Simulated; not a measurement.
# Nudged elastic band, with input and output: CH₇GaO

- system: CH₇GaO
- method: RKS B3LYP-D4/def2-SVP

It belongs to a series of runs on one base structure; here: band between the two ends. Figures and captions count atoms from 1; the log counts them from 0 in places.

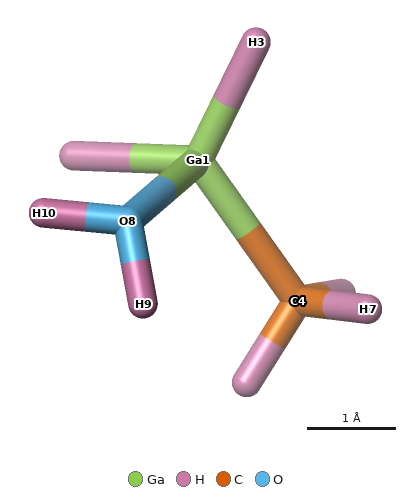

*The starting structure (stick view, seen at a tilt; atoms are numbered from 1 in the order of the input). Sticks mark near contacts.*

Bond lengths as drawn: C–Ga 2.00 Å, C–H 1.10 Å, Ga–H 1.58 to 1.59 Å, Ga–O 2.22 Å and H–O 0.97 Å.

Input:
```yaml
crystal:
  periodic: [false, false, false]
  atoms:
    - { symbol: Ga, position_ang: [-0.041402, 0.16512, 0.166567] }
    - { symbol: H, position_ang: [-0.209359, 0.517203, 1.707638] }
    - { symbol: H, position_ang: [1.343385, 0.463316, -0.529886] }
    - { symbol: C, position_ang: [-1.693474, 0.001585, -0.943025] }
    - { symbol: H, position_ang: [-2.514883, -0.500575, -0.40355] }
    - { symbol: H, position_ang: [-2.058988, 1.007299, -1.212265] }
    - { symbol: H, position_ang: [-1.509774, -0.537307, -1.887316] }
    - { symbol: O, position_ang: [0.192835, -2.012695, 0.507996] }
    - { symbol: H, position_ang: [-0.636613, -2.460049, 0.281828] }
    - { symbol: H, position_ang: [0.338972, -2.191697, 1.448913] }
basis:
  gaussian: { orbitals: def2-SVP }
hamiltonian:
  xc: b3lyp
  dispersion: d4
neb:
  order_check: false
  images: 7
  f_tol: 0.03
  max_iterations: 60
  final_atoms:
    - { symbol: Ga, position_ang: [-0.24482313, -0.0704173, -0.66990427] }
    - { symbol: H, position_ang: [1.23398005, -1.87167906, 3.47688463] }
    - { symbol: H, position_ang: [1.08341597, 0.71740362, -0.91575732] }
    - { symbol: C, position_ang: [-1.95990269, 0.04947266, -1.64252723] }
    - { symbol: H, position_ang: [-2.69672893, -0.681422, -1.27647125] }
    - { symbol: H, position_ang: [-2.38340498, 1.06145975, -1.52794945] }
    - { symbol: H, position_ang: [-1.79914231, -0.11941664, -2.72009232] }
    - { symbol: O, position_ang: [-0.10109888, -1.21548593, 0.71775746] }
    - { symbol: H, position_ang: [-0.89238852, -1.735655, 0.90978864] }
    - { symbol: H, position_ang: [0.97079242, -1.68206011, 2.78517111] }
  initial_path:
    images:
      - { positions_ang: [[-0.041402, 0.16512, 0.166567], [-0.209359, 0.517203, 1.707638], [1.343385, 0.463316, -0.529886], [-1.693474, 0.001585, -0.943025], [-2.514883, -0.500575, -0.40355], [-2.058988, 1.007299, -1.212265], [-1.509774, -0.537307, -1.887316], [0.192835, -2.012695, 0.507996], [-0.636613, -2.460049, 0.281828], [0.338972, -2.191697, 1.448913]] }
      - { positions_ang: [[-0.02940838, 0.12187161, 0.12449569], [-0.15536807, 0.38743215, 1.7602966], [1.34905438, 0.34085045, -0.59408615], [-1.69711102, 0.00356262, -0.95520587], [-2.45595745, -0.6038151, -0.49257664], [-2.11963541, 0.9797967, -1.08147581], [-1.50876765, -0.38935983, -1.9360364], [0.16220992, -2.00657341, 0.54686336], [-0.59823776, -2.48707841, 0.22366651], [0.26392044, -1.89448677, 1.54095872]] }
      - { positions_ang: [[-0.01741476, 0.07862322, 0.08242438], [-0.10137714, 0.25766131, 1.8129552], [1.35472376, 0.21838489, -0.6582863], [-1.70074804, 0.00554023, -0.96738674], [-2.3970319, -0.70705519, -0.58160329], [-2.18028282, 0.95229439, -0.95068662], [-1.50776131, -0.24141267, -1.98475681], [0.13158484, -2.00045183, 0.58573072], [-0.55986251, -2.51410782, 0.16550503], [0.18886888, -1.59727653, 1.63300443]] }
      - { positions_ang: [[-0.00542114, 0.03537483, 0.04035307], [-0.0473862, 0.12789046, 1.8656138], [1.36039314, 0.09591934, -0.72248646], [-1.70438506, 0.00751785, -0.97956761], [-2.33810635, -0.81029529, -0.67062993], [-2.24093023, 0.92479209, -0.81989744], [-1.50675496, -0.0934655, -2.03347721], [0.10095976, -1.99433024, 0.62459808], [-0.52148727, -2.54113723, 0.10734354], [0.11381732, -1.3000663, 1.72505015]] }
      - { positions_ang: [[0.00657248, -0.00787356, -0.00171824], [0.00660473, -0.00188038, 1.91827241], [1.36606252, -0.02654622, -0.78668661], [-1.70802208, 0.00949547, -0.99174849], [-2.2791808, -0.91353539, -0.75965657], [-2.30157764, 0.89728978, -0.68910825], [-1.50574862, 0.05448167, -2.08219762], [0.07033468, -1.98820865, 0.66346544], [-0.48311203, -2.56816664, 0.04918205], [0.03876576, -1.00285606, 1.81709587]] }
      - { positions_ang: [[-0.05627642, -0.0235095, -0.16876475], [0.31344856, -0.46933005, 2.30792546], [1.29540088, 0.15944124, -0.81895429], [-1.77099223, 0.01948976, -1.15444317], [-2.38356783, -0.85550704, -0.88886024], [-2.32203448, 0.93833227, -0.89881855], [-1.57909704, 0.01100709, -2.24167129], [0.02747629, -1.79502797, 0.67703845], [-0.58543115, -2.36003873, 0.2643337], [0.27177242, -1.17265708, 2.05911468]] }
      - { positions_ang: [[-0.11912532, -0.03914543, -0.33581126], [0.62029239, -0.93677972, 2.69757852], [1.22473924, 0.3454287, -0.85122197], [-1.83396239, 0.02948406, -1.31713786], [-2.48795487, -0.79747869, -1.01806391], [-2.34249131, 0.97937477, -1.10852885], [-1.65244547, -0.03246749, -2.40114497], [-0.0153821, -1.60184729, 0.69061145], [-0.68775027, -2.15191082, 0.47948535], [0.50477909, -1.34245809, 2.30113349]] }
      - { positions_ang: [[-0.18197423, -0.05478136, -0.50285776], [0.92713622, -1.40422939, 3.08723157], [1.15407761, 0.53141616, -0.88348964], [-1.89693254, 0.03947836, -1.47983255], [-2.5923419, -0.73945034, -1.14726758], [-2.36294815, 1.02041726, -1.31823915], [-1.72579389, -0.07594206, -2.56061864], [-0.05824049, -1.40866661, 0.70418446], [-0.7900694, -1.94378291, 0.694637], [0.73778576, -1.5122591, 2.5431523]] }
      - { positions_ang: [[-0.24482313, -0.0704173, -0.66990427], [1.23398005, -1.87167906, 3.47688463], [1.08341597, 0.71740362, -0.91575732], [-1.95990269, 0.04947266, -1.64252723], [-2.69672893, -0.681422, -1.27647125], [-2.38340498, 1.06145975, -1.52794945], [-1.79914231, -0.11941664, -2.72009232], [-0.10109888, -1.21548593, 0.71775746], [-0.89238852, -1.735655, 0.90978864], [0.97079242, -1.68206011, 2.78517111]] }
```

Hardware: 2 threads of Arm Neoverse V1, 24 GiB of memory available, shared host.

Command:
```bash
dft run input.yaml --threads 2 --pin off --max-ram 3072MiB --backend cpu --events-out ev --progress --plain --runs-dir out
```

The program's output:
```
Engine: dft, aarch64-unknown-linux-gnu
Functional definition: B3LYP
  parameter a0 = 0.2
  parameter ax = 0.72
  parameter ac = 0.81
  exchange = (1 - a0 - ax)*slater_x + ax*b88_x + a0*exact_x
  correlation = (1 - ac)*vwn_rpa_c + ac*lyp_c
1025 factors; integrals over basis functions are off by at most 5.3e-4 eV
mean field evaluation 1: about -55559.7496 eV, gradient 6.6e1 eV
mean field evaluation 2: about -55551.2816 eV, gradient 9.0e1 eV
mean field evaluation 4: about -55568.5509 eV, gradient 3.8e0 eV
mean field evaluation 8: about -55568.5843 eV, gradient 2.5e-2 eV
mean field -55568.58434013 eV, -2042.1078087606 hartree, gradient 3.1e-5 eV, S^2 0.000000; 0 other end points of the search recorded, 0 dependent functions left out
the calculation of the forces begins
reference -55568.58458181 eV, -2042.1078176422 hartree; 26, 26 occupied and 69, 69 virtual orbitals, 1025 factors
1020 factors; integrals over basis functions are off by at most 5.6e-4 eV
mean field evaluation 16: about -55523.7788 eV, gradient 1.4e2 eV
mean field -55568.57423889 eV, -2042.1074375468 hartree, gradient 3.7e-5 eV, S^2 0.000000; 0 other end points of the search recorded, 0 dependent functions left out
[... from here on the field's lines of each further geometry are left out, up to the last ...]
NEB iter   1: max|band force component| = 1.076e1 eV/Å  barrier→ = 2.0005 eV  barrier← = 1.9587 eV  Δτ_max = 0.2000 Å  (226 SCF iters)
NEB iter   2: max|band force component| = 2.548e0 eV/Å  barrier→ = 1.3608 eV  barrier← = 1.3190 eV  Δτ_max = 0.2000 Å  (197 SCF iters)
NEB iter   3: max|band force component| = 2.888e0 eV/Å  barrier→ = 1.1366 eV  barrier← = 1.0948 eV  Δτ_max = 0.1015 Å  (187 SCF iters)
NEB iter   4: max|band force component| = 1.334e0 eV/Å  barrier→ = 1.1818 eV  barrier← = 1.1400 eV  Δτ_max = 0.2000 Å  (188 SCF iters)
NEB iter   5: max|band force component| = 1.280e0 eV/Å  barrier→ = 1.2342 eV  barrier← = 1.1924 eV  Δτ_max = 0.2000 Å  (182 SCF iters)
NEB iter   6: max|band force component| = 2.234e0 eV/Å  barrier→ = 0.8525 eV  barrier← = 0.8107 eV  Δτ_max = 0.1003 Å  (183 SCF iters)
NEB iter   7: max|band force component| = 9.776e-1 eV/Å  barrier→ = 0.6372 eV  barrier← = 0.5953 eV  Δτ_max = 0.2000 Å  (177 SCF iters)
NEB iter   8: max|band force component| = 8.732e-1 eV/Å  barrier→ = 0.8983 eV  barrier← = 0.8564 eV  Δτ_max = 0.1984 Å  (184 SCF iters)
NEB iter   9: max|band force component| = 8.556e-1 eV/Å  barrier→ = 0.9603 eV  barrier← = 0.9185 eV  Δτ_max = 0.0999 Å  (176 SCF iters)
NEB iter  10: max|band force component| = 5.674e-1 eV/Å  barrier→ = 0.9273 eV  barrier← = 0.8855 eV  Δτ_max = 0.0967 Å  (171 SCF iters)
NEB iter  11: max|band force component| = 1.122e0 eV/Å  barrier→ = 0.8600 eV  barrier← = 0.8182 eV  CI = image 2  Δτ_max = 0.0993 Å  (169 SCF iters)
NEB iter  12: max|band force component| = 7.080e-1 eV/Å  barrier→ = 0.9534 eV  barrier← = 0.9116 eV  CI = image 2  Δτ_max = 0.1592 Å  (172 SCF iters)
NEB iter  13: max|band force component| = 4.557e-1 eV/Å  barrier→ = 0.9879 eV  barrier← = 0.9461 eV  CI = image 2  Δτ_max = 0.1045 Å  (174 SCF iters)
NEB iter  14: max|band force component| = 2.913e-1 eV/Å  barrier→ = 0.9649 eV  barrier← = 0.9230 eV  CI = image 2  Δτ_max = 0.1111 Å  (169 SCF iters)
NEB iter  15: max|band force component| = 8.808e-2 eV/Å  barrier→ = 0.9605 eV  barrier← = 0.9187 eV  CI = image 2  Δτ_max = 0.0636 Å  (171 SCF iters)
NEB iter  16: max|band force component| = 9.194e-2 eV/Å  barrier→ = 0.9586 eV  barrier← = 0.9167 eV  CI = image 2  Δτ_max = 0.0318 Å  (169 SCF iters)
NEB iter  17: max|band force component| = 8.491e-2 eV/Å  barrier→ = 0.9582 eV  barrier← = 0.9164 eV  CI = image 2  Δτ_max = 0.0318 Å  (169 SCF iters)
NEB iter  18: max|band force component| = 5.152e-2 eV/Å  barrier→ = 0.9573 eV  barrier← = 0.9155 eV  CI = image 2  Δτ_max = 0.0319 Å  (167 SCF iters)
NEB iter  19: max|band force component| = 1.714e-1 eV/Å  barrier→ = 0.9571 eV  barrier← = 0.9152 eV  CI = image 2  Δτ_max = 0.0159 Å  (164 SCF iters)
the calculation of the forces begins
reference -55568.57173763 eV, -2042.1073456270 hartree; 26, 26 occupied and 69, 69 virtual orbitals, 1020 factors
1027 factors; integrals over basis functions are off by at most 6.4e-4 eV
mean field -55567.61946497 eV, -2042.0723502525 hartree, gradient 5.0e-5 eV, S^2 0.000000; 1 other end points of the search recorded, 0 dependent functions left out
the calculation of the forces begins
reference -55567.61971008 eV, -2042.0723592599 hartree; 26, 26 occupied and 69, 69 virtual orbitals, 1027 factors
NEB iter  20: max|band force component| = 2.620e-2 eV/Å  barrier→ = 0.9569 eV  barrier← = 0.9151 eV  CI = image 2  Δτ_max = 0.0000 Å  (341 SCF iters)
```

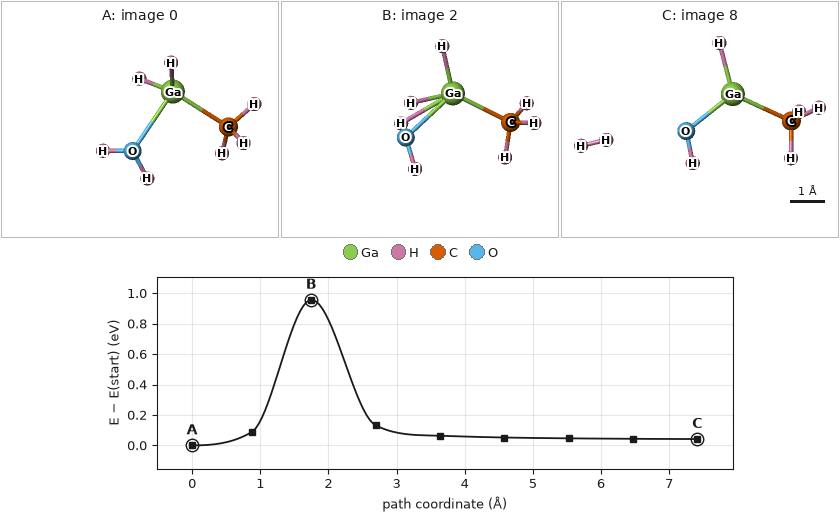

*Images of the last band (counted from 0; ball-and-stick, seen at a tilt) above the energy along the path; the line is a cubic interpolation that uses the forces.*

The highest image is number 2, 0.957 eV above the start and 0.915 eV above the end (the climbing image); the end lies 0.042 eV above the start. The path is 7.41 Å long. The band converged in 20 iterations.

```
Total energy: -55567.87084299 eV, -2042.0815882244 hartree
Atom 0 at     0.043570    -0.223620    -0.159943 Å, force    -0.006514    -0.013455     0.008693 eV/Å
Atom 1 at    -0.191561    -0.153452     1.709316 Å, force     0.000123     0.007607    -0.002357 eV/Å
Atom 2 at     1.439959     0.397146    -0.475542 Å, force     0.004036     0.004832     0.001132 eV/Å
Atom 3 at    -1.720424     0.020176    -1.007802 Å, force    -0.003731    -0.008954     0.012080 eV/Å
Atom 4 at    -2.474769    -0.644719    -0.559479 Å, force     0.000471     0.000687     0.000556 eV/Å
Atom 5 at    -2.060926     1.059858    -0.880003 Å, force    -0.001274     0.012557    -0.004873 eV/Å
Atom 6 at    -1.669090    -0.186180    -2.088827 Å, force     0.006691    -0.002680    -0.005336 eV/Å
Atom 7 at     0.296995    -2.038412     0.618499 Å, force     0.009137     0.026238    -0.007761 eV/Å
Atom 8 at    -0.435783    -2.658351     0.490917 Å, force    -0.014691    -0.020505     0.000006 eV/Å
Atom 9 at    -0.017271    -1.120245     1.489765 Å, force     0.005752    -0.006326    -0.002140 eV/Å
Dipole moment:    -0.378957    -0.104781    -0.157827 e Å
this run last wrote the band of iteration 20 to [file]
```

The last band as extended XYZ (Å, eV, eV/Å):
```
10
Properties=species:S:1:pos:R:3:forces:R:3 image=0 energy=-55568.82750
Ga   -0.0414    0.1651    0.1666    0.0033  -0.0044  -0.0119
H    -0.2094    0.5172    1.7076   -0.0016   0.0013   0.0096
H     1.3434    0.4633   -0.5299    0.0008   0.0021   0.0000
C    -1.6935    0.0016   -0.9430   -0.0019   0.0021   0.0060
H    -2.5149   -0.5006   -0.4036   -0.0023   0.0017  -0.0011
H    -2.0590    1.0073   -1.2123   -0.0017   0.0016  -0.0029
H    -1.5098   -0.5373   -1.8873    0.0030  -0.0030   0.0009
O     0.1928   -2.0127    0.5080   -0.0032  -0.0036   0.0017
H    -0.6366   -2.4600    0.2818    0.0020   0.0005  -0.0027
H     0.3390   -2.1917    1.4489    0.0017   0.0018   0.0004
10
Properties=species:S:1:pos:R:3:forces:R:3 image=1 energy=-55568.73939
Ga   -0.0032    0.0532    0.0367   -0.0241   0.0995   0.0784
H    -0.1709    0.2627    1.6228    0.0094   0.1575  -0.0339
H     1.3984    0.3806   -0.5992   -0.0147  -0.0090  -0.0421
C    -1.7068    0.0366   -0.9938    0.0071  -0.0020  -0.0015
H    -2.4516   -0.6469   -0.5513    0.0109   0.0018  -0.0003
H    -2.1371    1.0515   -0.9362   -0.0245  -0.0025  -0.0265
H    -1.5889   -0.2140   -2.0596    0.0307  -0.0136   0.0091
O     0.2575   -2.0575    0.6453    0.0028   0.0030  -0.0004
H    -0.4706   -2.6542    0.4160   -0.0197   0.0055  -0.0074
H     0.0840   -1.7599    1.5561    0.0220  -0.2401   0.0246
10
Properties=species:S:1:pos:R:3:forces:R:3 image=2 energy=-55567.87060
Ga    0.0436   -0.2236   -0.1599   -0.0065  -0.0135   0.0087
H    -0.1916   -0.1535    1.7093    0.0001   0.0076  -0.0024
H     1.4400    0.3971   -0.4755    0.0040   0.0048   0.0011
C    -1.7204    0.0202   -1.0078   -0.0037  -0.0090   0.0121
H    -2.4748   -0.6447   -0.5595    0.0005   0.0007   0.0006
H    -2.0609    1.0599   -0.8800   -0.0013   0.0126  -0.0049
H    -1.6691   -0.1862   -2.0888    0.0067  -0.0027  -0.0053
O     0.2970   -2.0384    0.6185    0.0091   0.0262  -0.0078
H    -0.4358   -2.6584    0.4909   -0.0147  -0.0205   0.0000
H    -0.0173   -1.1202    1.4898    0.0058  -0.0063  -0.0021
10
Properties=species:S:1:pos:R:3:forces:R:3 image=3 energy=-55568.69514
Ga    0.0913   -0.5018   -0.4283    0.0181  -0.0692  -0.0958
H    -0.2282   -0.0161    2.0991   -0.0261   0.0469   0.1284
H     1.4203    0.3172   -0.5351   -0.0100  -0.0149   0.0043
C    -1.7266   -0.0026   -1.0168    0.0064   0.0037  -0.0038
H    -2.4941   -0.6398   -0.5520   -0.0110  -0.0077  -0.0007
H    -1.9580    1.0517   -0.7971    0.0328  -0.0103   0.0137
H    -1.7881   -0.1343   -2.1100   -0.0297   0.0036  -0.0164
O     0.3748   -2.1681    0.2281    0.0366  -0.0630  -0.1125
H    -0.4151   -2.7132    0.3347    0.0036  -0.0068  -0.0501
H    -0.0654   -0.7407    1.9142   -0.0207   0.1178   0.1328
10
Properties=species:S:1:pos:R:3:forces:R:3 image=4 energy=-55568.76393
Ga    0.1035   -0.5179   -0.6908   -0.0022   0.0017  -0.0075
H    -0.2413   -0.1943    2.7203   -0.0012  -0.0021   0.0121
H     1.4370    0.2401   -0.9958    0.0029   0.0005  -0.0078
C    -1.7541    0.0095   -1.1028    0.0006   0.0001  -0.0030
H    -2.4857   -0.6591   -0.6243   -0.0014  -0.0013  -0.0015
H    -1.9423    1.0409   -0.7640    0.0005   0.0005   0.0006
H    -1.9193   -0.0155   -2.1926   -0.0018   0.0019  -0.0032
O     0.4104   -2.0824    0.1543    0.0002  -0.0043   0.0028
H    -0.3767   -2.6015    0.3635    0.0024   0.0034   0.0006
H    -0.0208   -0.7677    2.2691   -0.0001  -0.0004   0.0069
10
Properties=species:S:1:pos:R:3:forces:R:3 image=5 energy=-55568.77562
Ga    0.0449   -0.4403   -0.8228    0.0004   0.0069   0.0058
H     0.0151   -0.6449    3.1744    0.0015  -0.0029   0.0051
H     1.3668    0.2657   -1.2710   -0.0005  -0.0027  -0.0046
C    -1.8259    0.0401   -1.2323   -0.0024  -0.0032  -0.0011
H    -2.5415   -0.6560   -0.7691    0.0007   0.0005  -0.0023
H    -2.0386    1.0577   -0.8652    0.0016  -0.0002  -0.0011
H    -1.9907    0.0423   -2.3219   -0.0022   0.0008  -0.0054
O     0.3797   -1.8711    0.2256    0.0059   0.0039  -0.0036
H    -0.3988   -2.3680    0.5081   -0.0059  -0.0014   0.0047
H     0.1995   -0.9733    2.5112    0.0011  -0.0017   0.0026
10
Properties=species:S:1:pos:R:3:forces:R:3 image=6 energy=-55568.78107
Ga   -0.0464   -0.3205   -0.8270    0.0036   0.0045   0.0124
H     0.4341   -1.0789    3.4510    0.0022  -0.0017   0.0020
H     1.2746    0.4107   -1.2346    0.0008  -0.0022  -0.0021
C    -1.9021    0.0565   -1.3868   -0.0014  -0.0026  -0.0064
H    -2.6077   -0.7052   -1.0222   -0.0006  -0.0004  -0.0003
H    -2.2134    1.0375   -0.9907    0.0020   0.0004  -0.0004
H    -1.9717    0.1083   -2.4852   -0.0013  -0.0004  -0.0010
O     0.2665   -1.6664    0.3354   -0.0127   0.0047  -0.0096
H    -0.5142   -2.1732    0.5946    0.0070  -0.0021   0.0048
H     0.4910   -1.2166    2.7025    0.0005  -0.0002   0.0006
10
Properties=species:S:1:pos:R:3:forces:R:3 image=7 energy=-55568.78410
Ga   -0.1513   -0.1891   -0.7579   -0.0010   0.0047   0.0077
H     0.8756   -1.4884    3.5456    0.0012  -0.0011   0.0002
H     1.1701    0.5890   -1.0645    0.0010  -0.0013  -0.0017
C    -1.9520    0.0660   -1.5278    0.0002  -0.0025  -0.0031
H    -2.6621   -0.7015   -1.1847   -0.0004   0.0000  -0.0004
H    -2.3408    1.0561   -1.2373    0.0016   0.0002  -0.0001
H    -1.9066    0.0405   -2.6284   -0.0011  -0.0004  -0.0011
O     0.0967   -1.4655    0.4937   -0.0020   0.0018  -0.0041
H    -0.6850   -1.9913    0.7077    0.0003  -0.0013   0.0022
H     0.7661   -1.4636    2.7904    0.0003  -0.0002   0.0005
10
Properties=species:S:1:pos:R:3:forces:R:3 image=8 energy=-55568.78567
Ga   -0.2448   -0.0704   -0.6699   -0.0058  -0.0068   0.0179
H     1.2340   -1.8717    3.4769   -0.0035   0.0018  -0.0100
H     1.0834    0.7174   -0.9158    0.0005  -0.0011  -0.0015
C    -1.9599    0.0495   -1.6425    0.0013   0.0071  -0.0125
H    -2.6967   -0.6814   -1.2765    0.0014   0.0013  -0.0004
H    -2.3834    1.0615   -1.5279    0.0070  -0.0129  -0.0008
H    -1.7991   -0.1194   -2.7201   -0.0034   0.0016   0.0136
O    -0.1011   -1.2155    0.7178   -0.0066   0.0080  -0.0172
H    -0.8924   -1.7357    0.9098    0.0047   0.0037  -0.0002
H     0.9708   -1.6821    2.7852    0.0044  -0.0027   0.0112
```

Key numbers:

- outcome: converged
- highest image above the start: 0.957 eV
- highest image above the end: 0.915 eV
- wall time: 5.5 min (CPU time 11 min)
- peak memory: 0.2 GiB

Notes:

Whether the highest image is a saddle point, and of what order, was not checked.
